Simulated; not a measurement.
# K on Zr(0001): the work function

The potential energy of an electron, averaged over planes parallel to the surface, for a clean slab of Zr(0001) and one with K on its upper face (PBE). Zero is each slab's Fermi level.

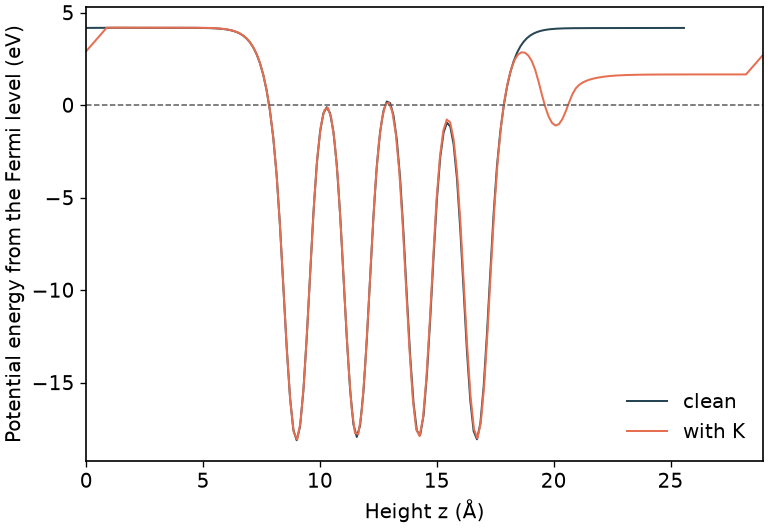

There is one K atom to 36.1 Å² of surface. K lowers the work function of the covered face from 4.17 to 1.66 eV; the bare lower face of the same slab stays at 4.19 eV. A drop means that the layer carries a dipole with its positive end outwards, of 0.50 e Å for each adsorbate. The slopes at the cell's edges are the counter-step of the dipole correction.

Values given without a source come from calculations.

Wall times of the underlying runs (PBE, cutoff 420 eV), all on 4 threads of Arm Neoverse V1, shared host:

| run | formula | atoms | k-mesh | wall time |
| --- | --- | --- | --- | --- |
| relaxation of atoms | Zr | 4 | 12×12×1 | 12 s |
| relaxation of atoms and DOS | KZr16 | 17 | 6×6×1 | 2.1 min |
